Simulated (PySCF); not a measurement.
## Geometry relaxation, with input and output: C4H10O2 (part 1 of 4)

- system: C4H10O2 (1,3-butanediol), SMILES CC(O)CCO
- method: HF/6-31G*, RHF (PySCF 2.14.0)

The geometry comes from this level: GFN2-xTB symmetrised. Figures and captions count atoms from 1; the log counts them from 0 in places.

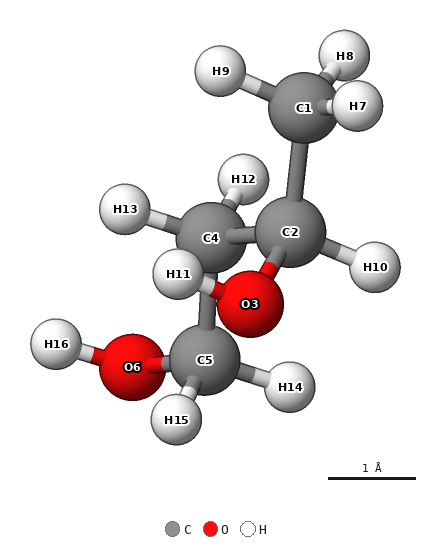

**Figure 1.** The starting structure (ball-and-stick view, seen at an oblique angle; atoms are numbered from 1 in the order of the input).

Input file (input.py)
```python
from pyscf import gto, scf, symm
from pyscf.hessian import thermo
from pyscf.geomopt.geometric_solver import kernel as optimise

mol = gto.M(
    atom=[
    ('C', (-0.506118, -0.561445, 2.287195)),
    ('C', (0.027932, -0.710915, 0.862155)),
    ('O', (-0.688638, -1.695365, 0.149115)),
    ('C', (0.008822, 0.636015, 0.127555)),
    ('C', (0.647662, 0.531615, -1.259275)),
    ('O', (0.642762, 1.756155, -1.954685)),
    ('H', (-0.523108, -1.531215, 2.778385)),
    ('H', (0.125422, 0.110955, 2.860235)),
    ('H', (-1.519208, -0.160905, 2.272605)),
    ('H', (1.054872, -1.090175, 0.892485)),
    ('H', (-1.621428, -1.449625, 0.144865)),
    ('H', (0.547382, 1.379395, 0.716615)),
    ('H', (-1.028798, 0.973045, 0.023065)),
    ('H', (1.699692, 0.254715, -1.163825)),
    ('H', (0.137612, -0.249545, -1.839655)),
    ('H', (-0.268818, 2.046395, -2.066525)),
],
    charge=0,
    verbose=3,
    spin=0,
    basis='6-31g*',
    max_memory=1860,
)

hf = scf.RHF(mol)
hf.conv_tol = 1e-10
converged, mol_eq = optimise(hf, maxsteps=80)
print('converged:', converged)
print(mol_eq.tostring())

hf.reset(mol_eq)
mol = mol_eq
hf.kernel()
e_tot = hf.e_tot
print(f'total energy: {e_tot:.8f} hartree')
hess = hf.Hessian().kernel()
modes = thermo.harmonic_analysis(mol, hess)
thermo.dump_normal_mode(mol, modes)
symm.geom.TOLERANCE = 1e-3  # for the symmetry number
th = thermo.thermo(hf, modes['freq_au'], 298.15, 101325)
thermo.dump_thermo(mol, th)
```

Launch command:
```bash
OMP_NUM_THREADS=1 python input.py
```

What the program printed
```
#|     Arguments passed to driver run_optimizer():      |#
customengine              <pyscf.geomopt.geometric_solver.PySCFEngine object>
maxiter                   80
----------------------------------------------------------
Custom engine selected.
Bonds will be generated from interatomic distances less than 1.20 times sum of covalent radii
48 internal coordinates being used (instead of 48 Cartesians)
Internal coordinate system (atoms numbered from 1):
Distance 1-2
Distance 1-7
Distance 1-8
Distance 1-9
Distance 2-3
Distance 2-4
Distance 2-10
Distance 3-11
Distance 4-5
Distance 4-12
Distance 4-13
Distance 5-6
Distance 5-14
Distance 5-15
Distance 6-16
Angle 2-1-7
Angle 2-1-8
Angle 2-1-9
Angle 7-1-8
Angle 7-1-9
Angle 8-1-9
Angle 1-2-3
Angle 1-2-4
Angle 1-2-10
Angle 3-2-4
Angle 3-2-10
Angle 4-2-10
Angle 2-3-11
Angle 2-4-5
Angle 2-4-12
Angle 2-4-13
Angle 5-4-12
Angle 5-4-13
Angle 12-4-13
Angle 4-5-6
Angle 4-5-14
Angle 4-5-15
Angle 6-5-14
Angle 6-5-15
Angle 14-5-15
Angle 5-6-16
Dihedral 7-1-2-3
Dihedral 7-1-2-4
Dihedral 7-1-2-10
Dihedral 8-1-2-3
Dihedral 8-1-2-4
Dihedral 8-1-2-10
Dihedral 9-1-2-3
Dihedral 9-1-2-4
Dihedral 9-1-2-10
Dihedral 1-2-3-11
Dihedral 4-2-3-11
Dihedral 10-2-3-11
Dihedral 1-2-4-5
Dihedral 1-2-4-12
Dihedral 1-2-4-13
Dihedral 3-2-4-5
Dihedral 3-2-4-12
Dihedral 3-2-4-13
Dihedral 10-2-4-5
Dihedral 10-2-4-12
Dihedral 10-2-4-13
Dihedral 2-4-5-6
Dihedral 2-4-5-14
Dihedral 2-4-5-15
Dihedral 12-4-5-6
Dihedral 12-4-5-14
Dihedral 12-4-5-15
Dihedral 13-4-5-6
Dihedral 13-4-5-14
Dihedral 13-4-5-15
Dihedral 4-5-6-16
Dihedral 14-5-6-16
Dihedral 15-5-6-16
Translation-X 1-16
Translation-Y 1-16
Translation-Z 1-16
Rotation-A 1-16
Rotation-B 1-16
Rotation-C 1-16
<class 'geometric.internal.Distance'> : 15
<class 'geometric.internal.Angle'> : 26
<class 'geometric.internal.Dihedral'> : 33
<class 'geometric.internal.TranslationX'> : 1
<class 'geometric.internal.TranslationY'> : 1
<class 'geometric.internal.TranslationZ'> : 1
<class 'geometric.internal.RotationA'> : 1
<class 'geometric.internal.RotationB'> : 1
<class 'geometric.internal.RotationC'> : 1
> ===== Optimization Info: ====
> Job type: Energy minimization
> Maximum number of optimization cycles: 80
> Initial / maximum trust radius (Angstrom): 0.100 / 0.300
> Convergence Criteria:
> Will converge when all 5 criteria are reached:
>  |Delta-E| < 1.00e-06
>  RMS-Grad  < 3.00e-04
>  Max-Grad  < 4.50e-04
>  RMS-Disp  < 1.20e-03
>  Max-Disp  < 1.80e-03
> === End Optimization Info ===

Geometry optimization cycle 1
Cartesian coordinates (Angstrom)
 Atom        New coordinates             dX        dY        dZ
   C  -0.506118  -0.561445   2.287195    0.000000  0.000000  0.000000
   C   0.027932  -0.710915   0.862155    0.000000  0.000000  0.000000
   O  -0.688638  -1.695365   0.149115    0.000000  0.000000  0.000000
   C   0.008822   0.636015   0.127555    0.000000  0.000000  0.000000
   C   0.647662   0.531615  -1.259275    0.000000  0.000000  0.000000
   O   0.642762   1.756155  -1.954685    0.000000  0.000000  0.000000
   H  -0.523108  -1.531215   2.778385    0.000000  0.000000  0.000000
   H   0.125422   0.110955   2.860235    0.000000  0.000000 -0.000000
   H  -1.519208  -0.160905   2.272605    0.000000  0.000000  0.000000
   H   1.054872  -1.090175   0.892485    0.000000  0.000000  0.000000
   H  -1.621428  -1.449625   0.144865    0.000000  0.000000 -0.000000
   H   0.547382   1.379395   0.716615    0.000000  0.000000 -0.000000
   H  -1.028798   0.973045   0.023065    0.000000  0.000000  0.000000
   H   1.699692   0.254715  -1.163825    0.000000  0.000000  0.000000
   H   0.137612  -0.249545  -1.839655    0.000000  0.000000  0.000000
   H  -0.268818   2.046395  -2.066525    0.000000  0.000000  0.000000

WARN: Mole.unit (angstrom) is changed to Bohr

converged SCF energy = -306.992105704273
--------------- RHF_Scanner gradients ---------------
         x                y                z
0 C    -0.0033241335     0.0053348914     0.0028995742
1 C    -0.0017828360    -0.0024713125    -0.0020804563
2 O     0.0160979389    -0.0066752607    -0.0018322531
3 C    -0.0055180162     0.0047148906     0.0044988775
4 C     0.0004903488     0.0027024638     0.0033727495
5 O     0.0165132020    -0.0027760472    -0.0011754241
6 H     0.0005758090    -0.0024097060    -0.0001483364
7 H     0.0019796568     0.0002004275    -0.0006984837
8 H    -0.0014416448     0.0002698852    -0.0012445499
9 H     0.0073131056    -0.0033615208    -0.0007678345
10 H    -0.0157099744     0.0056026460     0.0005367643
11 H     0.0032563314     0.0009289603     0.0024547166
12 H    -0.0033444452     0.0000426239    -0.0018288392
13 H     0.0069208273    -0.0004488861     0.0011691126
14 H    -0.0059770363    -0.0064323379    -0.0042863452
15 H    -0.0160491336     0.0047782825    -0.0008692723
----------------------------------------------
cycle 1: E = -306.992105704  dE = -306.992  norm(grad) = 0.0394777
Step    0 : Gradient = 9.869e-03/1.752e-02 (rms/max) Energy = -306.9921057043
Hessian Eigenvalues: 2.30000e-02 2.30000e-02 2.30000e-02 ... 4.42831e-01 5.44902e-01 5.47939e-01

Geometry optimization cycle 2
Cartesian coordinates (Angstrom)
 Atom        New coordinates             dX        dY        dZ
   C  -0.503581  -0.567664   2.295140    0.002537 -0.006219  0.007945
   C   0.015623  -0.706067   0.867069   -0.012309  0.004848  0.004914
   O  -0.701751  -1.696823   0.166561   -0.013113 -0.001458  0.017446
   C   0.012224   0.626178   0.111568    0.003402 -0.009837 -0.015987
   C   0.648892   0.536880  -1.272227    0.001230  0.005265 -0.012952
   O   0.645421   1.769623  -1.946179    0.002659  0.013468  0.008506
   H  -0.516845  -1.533181   2.787920    0.006263 -0.001966  0.009535
   H   0.119211   0.105520   2.874228   -0.006211 -0.005435  0.013993
   H  -1.516176  -0.171650   2.297997    0.003032 -0.010745  0.025392
   H   1.031059  -1.080360   0.901934   -0.023813  0.009815  0.009449
   H  -1.623146  -1.471886   0.158384   -0.001718 -0.022261  0.013519
   H   0.542410   1.374695   0.691612   -0.004972 -0.004700 -0.025003
   H  -1.018684   0.968874   0.013688    0.010114 -0.004171 -0.009377
   H   1.690195   0.260084  -1.178807   -0.009497  0.005369 -0.014982
   H   0.159813  -0.228908  -1.862779    0.022201  0.020637 -0.023124
   H  -0.248622   2.053786  -2.075799    0.020196  0.007391 -0.009274
converged SCF energy = -306.993396662983
--------------- RHF_Scanner gradients ---------------
         x                y                z
0 C    -0.0003999618    -0.0004344933     0.0013490580
1 C     0.0000358133    -0.0008103702    -0.0002511234
2 O    -0.0003330159    -0.0002460571     0.0005339257
3 C    -0.0001892129     0.0023528391    -0.0000284313
4 C    -0.0002051879    -0.0003518034    -0.0005310305
5 O     0.0000568106     0.0000216882    -0.0017661488
6 H    -0.0002766059     0.0002376167     0.0005317424
7 H     0.0000584112    -0.0005015804    -0.0002551585
8 H     0.0006117081    -0.0002670415    -0.0004557535
9 H    -0.0007862484     0.0007551562    -0.0000728469
10 H     0.0002376788    -0.0000730988    -0.0001547812
11 H     0.0003086561    -0.0010065430    -0.0002402639
12 H     0.0005290057    -0.0009480495    -0.0002279383
13 H    -0.0007668547     0.0006711587     0.0001402973
14 H     0.0006718083     0.0006071781     0.0006364649
15 H     0.0004471952    -0.0000065998     0.0007919880
----------------------------------------------
cycle 2: E = -306.993396663  dE = -0.00129096  norm(grad) = 0.00454593
Step    1 : Displace = 2.156e-02/3.812e-02 (rms/max) Trust = 1.000e-01 (=) Grad = 1.136e-03/2.361e-03 (rms/max) E (change) = -306.9933966630 (-1.291e-03) Quality = 0.972
Hessian Eigenvalues: 2.24426e-02 2.30000e-02 2.30000e-02 ... 4.41823e-01 5.45173e-01 5.55537e-01

Geometry optimization cycle 3
Cartesian coordinates (Angstrom)
 Atom        New coordinates             dX        dY        dZ
   C  -0.503028  -0.564875   2.291792    0.000552  0.002789 -0.003348
   C   0.017284  -0.705484   0.866344    0.001662  0.000583 -0.000725
   O  -0.699838  -1.694584   0.163551    0.001913  0.002239 -0.003010
   C   0.011755   0.624162   0.112794   -0.000468 -0.002016  0.001226
   C   0.647885   0.533592  -1.269649   -0.001007 -0.003289  0.002578
   O   0.644514   1.770147  -1.935150   -0.000907  0.000524  0.011029
   H  -0.512179  -1.531968   2.781194    0.004665  0.001213 -0.006726
   H   0.117018   0.110461   2.872342   -0.002192  0.004941 -0.001885
   H  -1.517604  -0.171517   2.297993   -0.001427  0.000133 -0.000004
   H   1.033097  -1.081627   0.902121    0.002038 -0.001266  0.000187
   H  -1.620961  -1.470096   0.156932    0.002184  0.001790 -0.001452
   H   0.540212   1.375729   0.691934   -0.002198  0.001035  0.000321
   H  -1.018918   0.970998   0.016269   -0.000234  0.002124  0.002582
   H   1.689166   0.252629  -1.177705   -0.001029 -0.007456  0.001102
   H   0.156417  -0.229179  -1.864053   -0.003396 -0.000270 -0.001273
   H  -0.248778   2.050712  -2.076399   -0.000157 -0.003074 -0.000600
converged SCF energy = -306.993455919407
--------------- RHF_Scanner gradients ---------------
         x                y                z
0 C     0.0000461211     0.0002091690    -0.0001040007
1 C     0.0001269199    -0.0007570715    -0.0002060117
2 O    -0.0005552516     0.0003836132     0.0002269188
3 C    -0.0003820733     0.0008580727    -0.0000329756
4 C     0.0002275352    -0.0005838457    -0.0000611798
5 O    -0.0009239716    -0.0004257085    -0.0004869265
6 H    -0.0000215610     0.0000990486    -0.0002426779
7 H     0.0000106071    -0.0000571083     0.0000731130
8 H     0.0000531309     0.0000931307     0.0000589824
9 H    -0.0001586033     0.0002456702    -0.0000936829
10 H     0.0006669917    -0.0001511886    -0.0001206746
11 H     0.0000326308    -0.0003703399     0.0001129605
12 H     0.0001140940    -0.0000905018    -0.0000350071
13 H    -0.0001821307     0.0002153526     0.0002015949
14 H     0.0003768802     0.0000842074     0.0001276999
15 H     0.0005686805     0.0002474998     0.0005818672
----------------------------------------------
cycle 3: E = -306.993455919  dE = -5.92564e-05  norm(grad) = 0.00236619
Step    2 : Displace = 5.031e-03/1.108e-02 (rms/max) Trust = 1.414e-01 (+) Grad = 5.915e-04/1.128e-03 (rms/max) E (change) = -306.9934559194 (-5.926e-05) Quality = 1.136
Hessian Eigenvalues: 1.37970e-02 2.30000e-02 2.30000e-02 ... 4.51790e-01 5.46376e-01 5.48259e-01

Geometry optimization cycle 4
Cartesian coordinates (Angstrom)
 Atom        New coordinates             dX        dY        dZ
   C  -0.503385  -0.566018   2.292521   -0.000357 -0.001143  0.000729
   C   0.017646  -0.705398   0.867553    0.000362  0.000086  0.001210
   O  -0.698881  -1.695040   0.164288    0.000957 -0.000456  0.000737
   C   0.011719   0.623147   0.113467   -0.000036 -0.001015  0.000673
   C   0.646470   0.535243  -1.269805   -0.001415  0.001652 -0.000156
   O   0.648782   1.774644  -1.930000    0.004268  0.004497  0.005150
   H  -0.508442  -1.533212   2.782364    0.003737 -0.001244  0.001170
   H   0.113724   0.112501   2.872831   -0.003295  0.002040  0.000488
   H  -1.519879  -0.176672   2.299461   -0.002275 -0.005155  0.001468
   H   1.033799  -1.082654   0.904206    0.000702 -0.001028  0.002084
   H  -1.620944  -1.472135   0.160787    0.000017 -0.002038  0.003855
   H   0.539866   1.376988   0.691020   -0.000346  0.001258 -0.000914
   H  -1.018763   0.972774   0.018508    0.000154  0.001775  0.002238
   H   1.687122   0.248692  -1.180195   -0.002044 -0.003936 -0.002490
   H   0.151052  -0.223258  -1.867934   -0.005365  0.005921 -0.003881
   H  -0.243843   2.049498  -2.088760    0.004935 -0.001214 -0.012361
converged SCF energy = -306.993488293793
--------------- RHF_Scanner gradients ---------------
         x                y                z
0 C     0.0001958471     0.0000729538    -0.0004758878
1 C    -0.0002390996    -0.0000742862     0.0000042933
2 O     0.0000238831     0.0001639156     0.0001665328
3 C    -0.0001099524    -0.0005836653    -0.0001196077
4 C    -0.0001261136     0.0001979319     0.0002788536
5 O    -0.0002080962    -0.0004556154    -0.0003753846
6 H    -0.0000176740    -0.0000888243    -0.0001846946
7 H     0.0000313583     0.0000797568     0.0001206649
8 H    -0.0001620968     0.0001860082     0.0001862776
9 H     0.0002487415    -0.0001190873    -0.0000289113
10 H     0.0001103951     0.0000160334    -0.0000651042
11 H    -0.0000359911     0.0001507790     0.0001442529
12 H    -0.0001162838     0.0003562409     0.0000244231
13 H     0.0002736262     0.0001112643     0.0001340780
14 H     0.0000999495    -0.0002977024    -0.0002237126
15 H     0.0000315067     0.0002842970     0.0004139264
----------------------------------------------
cycle 4: E = -306.993488294  dE = -3.23744e-05  norm(grad) = 0.00149198
Step    3 : Displace = 5.371e-03/1.338e-02 (rms/max) Trust = 2.000e-01 (+) Grad = 3.730e-04/6.259e-04 (rms/max) E (change) = -306.9934882938 (-3.237e-05) Quality = 1.551
Hessian Eigenvalues: 4.64470e-03 2.30000e-02 2.30000e-02 ... 4.46849e-01 5.46876e-01 5.73176e-01

Geometry optimization cycle 5
Cartesian coordinates (Angstrom)
 Atom        New coordinates             dX        dY        dZ
   C  -0.503891  -0.568594   2.294216   -0.000506 -0.002575  0.001695
   C   0.018557  -0.704680   0.869373    0.000910  0.000718  0.001819
   O  -0.696134  -1.695356   0.164058    0.002747 -0.000316 -0.000230
   C   0.011567   0.623227   0.115842   -0.000151  0.000080  0.002375
   C   0.642556   0.538382  -1.269309   -0.003915  0.003139  0.000497
   O   0.657753   1.783209  -1.919250    0.008971  0.008566  0.010750
   H  -0.499847  -1.534784   2.786323    0.008596 -0.001572  0.003959
   H   0.106196   0.117187   2.873384   -0.007527  0.004687  0.000553
   H  -1.524153  -0.189219   2.299828   -0.004274 -0.012546  0.000367
   H   1.035090  -1.081285   0.906740    0.001292  0.001369  0.002535
   H  -1.619821  -1.477422   0.167176    0.001123 -0.005288  0.006390
   H   0.540917   1.378244   0.691311    0.001051  0.001256  0.000291
   H  -1.018584   0.975333   0.024482    0.000179  0.002559  0.005974
   H   1.679838   0.237882  -1.184540   -0.007283 -0.010810 -0.004345
   H   0.136927  -0.209606  -1.872489   -0.014125  0.013651 -0.004555
   H  -0.230930   2.046580  -2.116834    0.012913 -0.002918 -0.028074
converged SCF energy = -306.993526972096
```

Cost: the PySCF run behind this (16 atoms in its input) needed 13 min of wall time on one thread of Intel Xeon at 2.5 GHz (Skylake/Cascade Lake). The host was shared, so the time is rough.
